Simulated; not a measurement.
# A breaking trace: apex to apex contact, between Rh (111) faces with pyramids

Aim: conductance and force as the electrodes are drawn apart.

Method: DFT PBE, plane waves, PAW; relaxation of a junction, electrodes held but for their tips, in the first sound run; inputs show where later runs differ.

### Step 1. Set-up

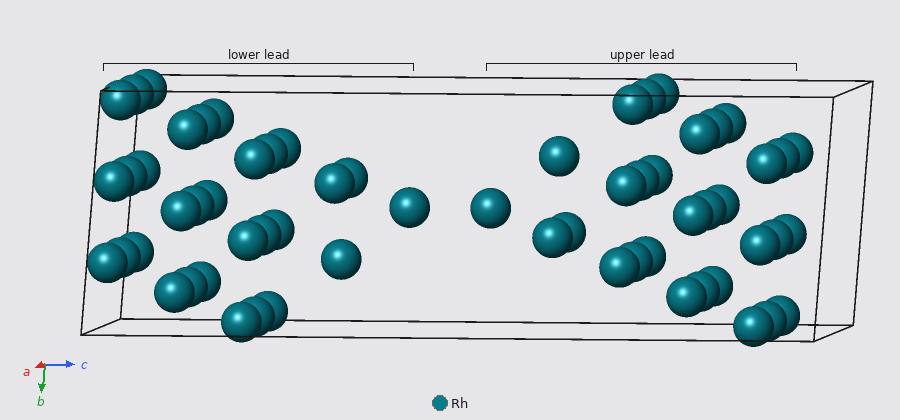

The cell as given, from the side, with the c axis across the page (rhodium blue).

The cell holds 62 atoms: 62 Rh. Its edges and angles: a = 8.125 Å, b = 8.125 Å, c = 22.029 Å, α = 90.0°, β = 90.0°, γ = 60.0°. Electrodes: Rh (111) 3x3 face with a four-atom pyramid; the apex atoms were set 2.437 Å apart. Regions: lower lead, 31 atoms (31 Rh); upper lead, 31 atoms (31 Rh). The structure is stacked along c, and the current runs across the ab planes.

### Step 2. Relaxation of the scattering region, displacement 0 Å

The electrodes' tips relax, while 54 atoms stay at the lead's spacing, so that the ends still repeat as a lead.

Contents of input.yaml:

```yaml
crystal:
  lattice:
    - [8.1246569158, 0.0, 0.0]
    - [4.0623284579, 7.0361592861, 0.0]
    - [0.0, 0.0, 22.0290856394]
  atoms:
    - { symbol: Rh, position: [0.722222222, 0.722222222, 0.0] }
    - { symbol: Rh, position: [0.722222222, 0.055555556, 0.0] }
    - { symbol: Rh, position: [0.722222222, 0.388888889, 0.0] }
    - { symbol: Rh, position: [0.055555556, 0.722222222, 0.0] }
    - { symbol: Rh, position: [0.055555556, 0.055555556, 0.0] }
    - { symbol: Rh, position: [0.055555556, 0.388888889, 0.0] }
    - { symbol: Rh, position: [0.388888889, 0.722222222, 0.0] }
    - { symbol: Rh, position: [0.388888889, 0.055555556, 0.0] }
    - { symbol: Rh, position: [0.388888889, 0.388888889, 0.0] }
    - { symbol: Rh, position: [0.833333333, 0.833333333, 0.100378725] }
    - { symbol: Rh, position: [0.833333333, 0.166666667, 0.100378725] }
    - { symbol: Rh, position: [0.833333333, 0.5, 0.100378725] }
    - { symbol: Rh, position: [0.166666667, 0.833333333, 0.100378725] }
    - { symbol: Rh, position: [0.166666667, 0.166666667, 0.100378725] }
    - { symbol: Rh, position: [0.166666667, 0.5, 0.100378725] }
    - { symbol: Rh, position: [0.5, 0.833333333, 0.100378725] }
    - { symbol: Rh, position: [0.5, 0.166666667, 0.100378725] }
    - { symbol: Rh, position: [0.5, 0.5, 0.100378725] }
    - { symbol: Rh, position: [0.944444444, 0.944444444, 0.20075745] }
    - { symbol: Rh, position: [0.944444444, 0.277777778, 0.20075745] }
    - { symbol: Rh, position: [0.944444444, 0.611111111, 0.20075745] }
    - { symbol: Rh, position: [0.277777778, 0.944444444, 0.20075745] }
    - { symbol: Rh, position: [0.277777778, 0.277777778, 0.20075745] }
    - { symbol: Rh, position: [0.277777778, 0.611111111, 0.20075745] }
    - { symbol: Rh, position: [0.611111111, 0.944444444, 0.20075745] }
    - { symbol: Rh, position: [0.611111111, 0.277777778, 0.20075745] }
    - { symbol: Rh, position: [0.611111111, 0.611111111, 0.20075745] }
    - { symbol: Rh, position: [0.388888889, 0.388888889, 0.301136175] }
    - { symbol: Rh, position: [0.722222222, 0.388888889, 0.301136175] }
    - { symbol: Rh, position: [0.388888889, 0.722222222, 0.301136175] }
    - { symbol: Rh, position: [0.5, 0.5, 0.39448839] }
    - { symbol: Rh, position: [0.5, 0.5, 0.505132885] }
    - { symbol: Rh, position: [0.611111111, 0.611111111, 0.5984851] }
    - { symbol: Rh, position: [0.277777778, 0.611111111, 0.5984851] }
    - { symbol: Rh, position: [0.611111111, 0.277777778, 0.5984851] }
    - { symbol: Rh, position: [0.388888889, 0.388888889, 0.698863825] }
    - { symbol: Rh, position: [0.388888889, 0.722222222, 0.698863825] }
    - { symbol: Rh, position: [0.388888889, 0.055555556, 0.698863825] }
    - { symbol: Rh, position: [0.722222222, 0.388888889, 0.698863825] }
    - { symbol: Rh, position: [0.722222222, 0.722222222, 0.698863825] }
    - { symbol: Rh, position: [0.722222222, 0.055555556, 0.698863825] }
    - { symbol: Rh, position: [0.055555556, 0.388888889, 0.698863825] }
    - { symbol: Rh, position: [0.055555556, 0.722222222, 0.698863825] }
    - { symbol: Rh, position: [0.055555556, 0.055555556, 0.698863825] }
    - { symbol: Rh, position: [0.5, 0.5, 0.79924255] }
    - { symbol: Rh, position: [0.5, 0.833333333, 0.79924255] }
    - { symbol: Rh, position: [0.5, 0.166666667, 0.79924255] }
    - { symbol: Rh, position: [0.833333333, 0.5, 0.79924255] }
    - { symbol: Rh, position: [0.833333333, 0.833333333, 0.79924255] }
    - { symbol: Rh, position: [0.833333333, 0.166666667, 0.79924255] }
    - { symbol: Rh, position: [0.166666667, 0.5, 0.79924255] }
    - { symbol: Rh, position: [0.166666667, 0.833333333, 0.79924255] }
    - { symbol: Rh, position: [0.166666667, 0.166666667, 0.79924255] }
    - { symbol: Rh, position: [0.611111111, 0.611111111, 0.899621275] }
    - { symbol: Rh, position: [0.611111111, 0.944444444, 0.899621275] }
    - { symbol: Rh, position: [0.611111111, 0.277777778, 0.899621275] }
    - { symbol: Rh, position: [0.944444444, 0.611111111, 0.899621275] }
    - { symbol: Rh, position: [0.944444444, 0.944444444, 0.899621275] }
    - { symbol: Rh, position: [0.944444444, 0.277777778, 0.899621275] }
    - { symbol: Rh, position: [0.277777778, 0.611111111, 0.899621275] }
    - { symbol: Rh, position: [0.277777778, 0.944444444, 0.899621275] }
    - { symbol: Rh, position: [0.277777778, 0.277777778, 0.899621275] }
kpoints:
  mp_grid: { grid: [2, 2, 1] }
scf:
  occupations: { method: fermi_dirac, width: 0.1 }
hamiltonian:
  xc: pbe
relax:
  constraints:
    - { sites: [0, 1, 2, 3, 4, 5, 6, 7, 8, 9, 10, 11, 12, 13, 14, 15, 16, 17, 18, 19, 20, 21, 22, 23, 24, 25, 26, 35, 36, 37, 38, 39, 40, 41, 42, 43, 44, 45, 46, 47, 48, 49, 50, 51, 52, 53, 54, 55, 56, 57, 58, 59, 60, 61] }
  f_tol: 0.05
  max_steps: 45
```

Started as:

```bash
dft run input.yaml --threads 16 --pin off --max-ram 61440MiB --backend cuda --events-out ev --progress --plain --runs-dir out --max-vram 78GiB
```

Numbers of over 12 decimals in the logs are rounded to 6 here.

Output:

```text
Engine: dft, aarch64-unknown-linux-gnu
Pseudopotentials: kind: paw
Pseudopotential: Rh, paw, valence charge 17, recommended cutoff 420 eV (normal), Rh.paw
Functional definition: PBE
  parameter kappa = 0.804
  parameter beta = 0.066725
  exchange = pbe_x(kappa = kappa, mu = beta*pi^2/3)
  correlation = pbe_c(beta = beta)
[...]
Crystal: 62 atoms, lattice volume = 1259.323 Å³
Basis set: ecut = 420 eV, 24727 PW (Γ), exchange–correlation on 120×120×300 points (8 copies of the dense FFT grid, shifted against one another)
Bands: 633, of which v1, the nominal top of the filled ones, is band 527 counted from 1 (526 counted from 0)
Symmetry: 12 space group operations
Space group: P-3m1 (ITA 164), of the structure as read, at distance tolerance 1.1e-4 Å
k-points: 2 of 4
Non-local potential: Rh, projectors of the file, l = 0: 3, l = 1: 2, l = 2: 2, l = 3: 1
PAW form: soft (Blöchl's): semilocal exchange-correlation on the pseudo side does not see the compensation charge
PAW one-centre angular grid: Rh, 590 points (default); XC on 64 Gauss nodes
Initial density: superposition of atomic densities (neutral atoms: chi_scale 0, normalization atom), corrected by the library's trained network
Initial wavefunctions: pseudopotential atomic-orbital guess
[...]
Functional: x = pbe(κ = 0.804, μ = 0.219515), c = pbe(β = 0.066725)
SCF iter   1: F=—  HF=-396955.631025 eV  |F-HF|=—  |Δ(HF+E_count)|=         —  Δρ=1.43e-2  dr2=1.15e1  ethr=1.77e-3  ⟨swp⟩=6.0  Hψ=4186  notcnv=0  defer=49
preconditioner: auto → LDOS  [metal: Δε(μ)=0.010 eV  Ē_g=5.343 eV  σ=0.100 eV  W_gap=0.02  n_scr=396 (ndim 8)  ℏωp=24.7 eV  f_vac=0.249  D(μ)=114.32/eV (n_scr^D=1384)  β→1.0]
SCF iter   2: F=—  HF=-396955.396428 eV  |F-HF|=—  |Δ(HF+E_count)|=   2.35e-1  Δρ=5.65e-3  dr2=2.59e-1  ethr=1.09e-3  ⟨swp⟩=2.0  Hψ=1492  notcnv=0  defer=67
[...]
SCF iter   7: F=-396955.359040 eV  HF=-396955.359071 eV  |F-HF|=3.06e-5  |Δ(HF+E_count)|=   8.50e-7  Δρ=3.24e-5  dr2=3.50e-5  ethr=5.93e-9  ⟨swp⟩=2.5  Hψ=4288  notcnv=0
SCF 1 converged in 7 iterations: F = -396955.359040 eV  dr2 = 3.50e-5
  greatest PAW one-centre occupation: 1.000 electrons in one spin orbital (limit 2), on the Rh atom at site 59 (counted from 0), in its partial waves of l = 0
relax step   1: F+E_penalty+E_count = -396955.35904022 eV  Δ(F+E_penalty+E_count) = +0.000e0 eV  max|allowed force component| = 1.200e0 eV/Å  Δτ_max = 0.0000 Å  (7 SCF iters, dr2 threshold 6.25e-5 eV, accepted)
[...]
SCF iter   1: F=—  HF=-396956.563086 eV  |F-HF|=—  |Δ(HF+E_count)|=         —  Δρ=3.08e-2  dr2=4.67e1  ethr=3.10e-3  ⟨swp⟩=4.5  Hψ=3164  notcnv=0  defer=59
preconditioner: auto → LDOS  [metal: Δε(μ)=0.033 eV  Ē_g=5.430 eV  σ=0.100 eV  W_gap=0.08  n_scr=396 (ndim 8)  ℏωp=24.7 eV  f_vac=0.257  D(μ)=107.09/eV (n_scr^D=1250)  β→1.0]
SCF iter   2: F=—  HF=-396955.784161 eV  |F-HF|=—  |Δ(HF+E_count)|=   7.79e-1  Δρ=1.31e-2  dr2=1.99e0  ethr=3.10e-3  ⟨swp⟩=2.0  Hψ=1489  notcnv=0  defer=70
[...]
SCF iter   7: F=-396955.697148 eV  HF=-396955.697196 eV  |F-HF|=4.86e-5  |Δ(HF+E_count)|=   1.92e-5  Δρ=6.12e-5  dr2=7.45e-5  ethr=8.53e-9  ⟨swp⟩=3.0  Hψ=4702  notcnv=0
SCF 2 converged in 7 iterations: F = -396955.697148 eV  dr2 = 7.45e-5
  greatest PAW one-centre occupation: 1.000 electrons in one spin orbital (limit 2), on the Rh atom at site 38 (counted from 0), in its partial waves of l = 0
relax step   2: F+E_penalty+E_count = -396955.69714764 eV  Δ(F+E_penalty+E_count) = -3.381e-1 eV  max|allowed force component| = 1.269e0 eV/Å  Δτ_max = 0.1942 Å  (7 SCF iters, dr2 threshold 8.99e-5 eV, accepted)
[...]
iter 1 solved again at ethr=5.33e-4 eV; its pass at ethr=3.10e-3 eV (dr2=5.62e0 eV) is discarded
[...]
SCF iter   7: F=-396955.939931 eV  HF=-396955.939941 eV  |F-HF|=9.84e-6  |Δ(HF+E_count)|=   7.90e-6  Δρ=2.68e-5  dr2=1.55e-5  ethr=9.49e-9  ⟨swp⟩=3.0  Hψ=3944  notcnv=0
SCF 3 converged in 7 iterations: F = -396955.939931 eV  dr2 = 1.55e-5
relax step   3: F+E_penalty+E_count = -396955.93993139 eV  Δ(F+E_penalty+E_count) = -2.428e-1 eV  max|allowed force component| = 1.256e-1 eV/Å  Δτ_max = 0.0621 Å  (7 SCF iters, dr2 threshold 1.00e-4 eV, accepted)
[...]
relax step   4: F+E_penalty+E_count = -396955.94248470 eV  Δ(F+E_penalty+E_count) = -2.553e-3 eV  max|allowed force component| = 5.001e-2 eV/Å  Δτ_max = 0.0101 Å  (8 SCF iters, accepted)
[...]
SCF 5 converged in 7 iterations: F = -396955.942967 eV  dr2 = 2.89e-8
relax step   5: F+E_penalty+E_count = -396955.94296697 eV  Δ(F+E_penalty+E_count) = -4.823e-4 eV  max|allowed force component| = 1.262e-2 eV/Å  Δτ_max = 0.0026 Å  (7 SCF iters, accepted)
SCF converged after 7 iterations
[...]
atom  60  Rh    -0.05870867     0.03389547    -0.26509008
  atom  61  Rh    -0.00000000    -0.00751529    -0.23061559
  atom  62  Rh     0.00650843     0.00375764    -0.23061559
  max |Σ_I F_I| component: 2.47e-16 eV/Å
--- Relaxed structure (5 steps of the walk, 5 accepted, 0 SCFs on fresh bases) ---
  F+E_penalty+E_count = -396955.94296697 eV   max|allowed force component| = 1.262e-2 eV/Å
  atoms:
    - { symbol: Rh, position: [0.722222, 0.722222222, 0.0] }
    - { symbol: Rh, position: [0.722222, 0.055555556, 0.0] }
    - { symbol: Rh, position: [0.722222, 0.388889, 0.0] }
    - { symbol: Rh, position: [0.055556, 0.722222222, 0.0] }
    - { symbol: Rh, position: [0.055556, 0.055556, 0.0] }
    - { symbol: Rh, position: [0.055556, 0.388889, 0.0] }
    - { symbol: Rh, position: [0.388888889, 0.722222222, 0.0] }
    - { symbol: Rh, position: [0.388889, 0.055556, 0.0] }
    - { symbol: Rh, position: [0.388889, 0.388889, 0.0] }
    - { symbol: Rh, position: [0.833333, 0.833333, 0.100378725] }
    - { symbol: Rh, position: [0.833333, 0.166666667, 0.100378725] }
    - { symbol: Rh, position: [0.833333, 0.5, 0.100378725] }
    - { symbol: Rh, position: [0.166667, 0.833333, 0.100378725] }
    - { symbol: Rh, position: [0.166667, 0.166667, 0.100378725] }
    - { symbol: Rh, position: [0.166667, 0.5, 0.100378725] }
    - { symbol: Rh, position: [0.5, 0.833333, 0.100378725] }
    - { symbol: Rh, position: [0.500000, 0.166666667, 0.100378725] }
    - { symbol: Rh, position: [0.5, 0.5, 0.100378725] }
    - { symbol: Rh, position: [0.944444, 0.944444, 0.20075745] }
    - { symbol: Rh, position: [0.944444, 0.277777778, 0.20075745] }
    - { symbol: Rh, position: [0.944444, 0.611111, 0.20075745] }
    - { symbol: Rh, position: [0.277777778, 0.944444444, 0.20075745] }
    - { symbol: Rh, position: [0.277778, 0.277777778, 0.20075745] }
    - { symbol: Rh, position: [0.277778, 0.611111, 0.20075745] }
    - { symbol: Rh, position: [0.611111, 0.944444, 0.20075745] }
    - { symbol: Rh, position: [0.611111111, 0.277777778, 0.20075745] }
    - { symbol: Rh, position: [0.611111111, 0.611111, 0.20075745] }
    - { symbol: Rh, position: [0.394898, 0.394898, 0.296669] }
    - { symbol: Rh, position: [0.710205, 0.394898, 0.296669] }
    - { symbol: Rh, position: [0.394898, 0.710205, 0.296669] }
    - { symbol: Rh, position: [0.5, 0.5, 0.393537] }
    - { symbol: Rh, position: [0.5, 0.5, 0.506084] }
    - { symbol: Rh, position: [0.605102, 0.605102, 0.602952] }
    - { symbol: Rh, position: [0.289795, 0.605102, 0.602952] }
    - { symbol: Rh, position: [0.605102, 0.289795, 0.602952] }
    - { symbol: Rh, position: [0.388889, 0.388889, 0.698863825] }
    - { symbol: Rh, position: [0.388888889, 0.722222222, 0.698863825] }
    - { symbol: Rh, position: [0.388889, 0.055556, 0.698863825] }
    - { symbol: Rh, position: [0.722222, 0.388889, 0.698863825] }
    - { symbol: Rh, position: [0.722222, 0.722222222, 0.698863825] }
[...]
- { symbol: Rh, position: [0.166667, 0.5, 0.79924255] }
    - { symbol: Rh, position: [0.166667, 0.833333, 0.79924255] }
    - { symbol: Rh, position: [0.166667, 0.166667, 0.79924255] }
    - { symbol: Rh, position: [0.611111111, 0.611111, 0.899621] }
    - { symbol: Rh, position: [0.611111, 0.944444, 0.899621] }
    - { symbol: Rh, position: [0.611111111, 0.277777778, 0.899621] }
    - { symbol: Rh, position: [0.944444, 0.611111, 0.899621] }
    - { symbol: Rh, position: [0.944444, 0.944444, 0.899621] }
    - { symbol: Rh, position: [0.944444, 0.277777778, 0.899621] }
    - { symbol: Rh, position: [0.277778, 0.611111, 0.899621] }
    - { symbol: Rh, position: [0.277777778, 0.944444444, 0.899621] }
    - { symbol: Rh, position: [0.277778, 0.277777778, 0.899621] }
```

Wall time 4.1 s (1 × NVIDIA GB200 with 16 threads of Arm Neoverse V2, shared host); peak memory 1.5 GiB; 10 s of CPU time.

Relaxation path:

```
step  energy less that of the first step (eV)  largest force component (eV/Å)
   1                                   0.0000                          1.1996
   2                                  -0.3381                          1.2694
   3                                  -0.5809                          0.1256
   4                                  -0.5834                          0.0500
   5                                  -0.5839                          0.0126
```

Forces are held to the 12 operations that the run works with; a distortion that breaks them can't arise in this run.

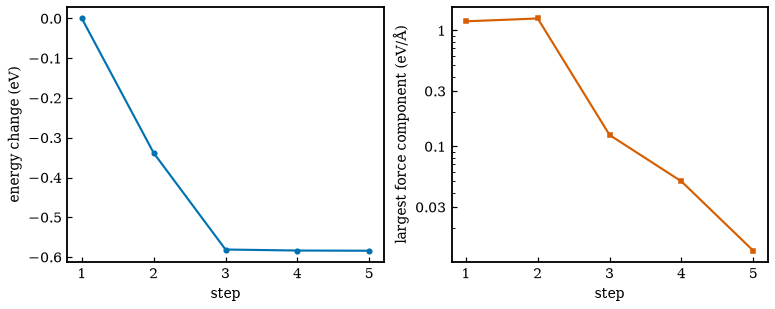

Energy and largest force along the relaxation.

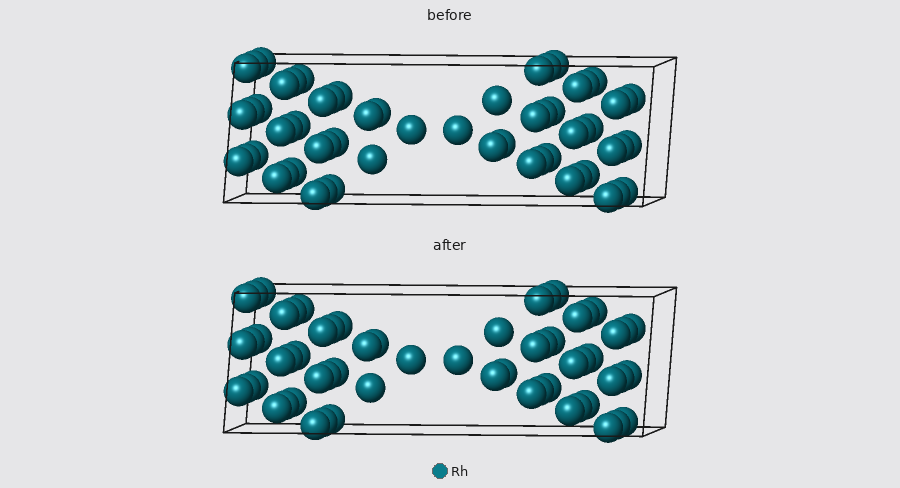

Before and after, at one scale.

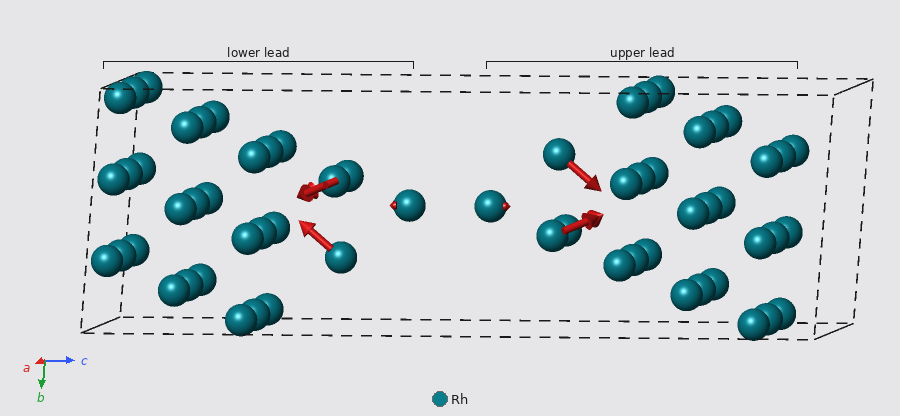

Displacements in the relaxation, exaggerated; the longest in the cell stands for 0.13 Å.

The atoms that moved most (Å):

```
atom      dx      dy      dz  length
Rh30   0.000  -0.085  -0.098   0.130
Rh35   0.000   0.085   0.098   0.130
Rh29  -0.073   0.042  -0.098   0.130
Rh33  -0.073  -0.042   0.098   0.130
Rh34   0.073  -0.042   0.098   0.130
Rh28   0.073   0.042  -0.098   0.130
Rh31   0.000   0.000  -0.021   0.021
Rh32   0.000   0.000   0.021   0.021
```

Numbers from this step:

- energy at zero smearing: -396954.0746 eV

The largest force component on a free atom ends at 0.013 eV/Å, under the limit of 0.05. The apex atoms end 2.48 Å apart.

[end of part 1 of 7]

[Logs are printed without paths, hosts, clocks, repeated set-up lines and the standing remarks that a program may print on its own settings, such as how far it seeks lower states.]

[Hosts, paths, dates, database ids (printed as entryN), source tags and the programs' standing remarks are cut or masked in the printed files.]
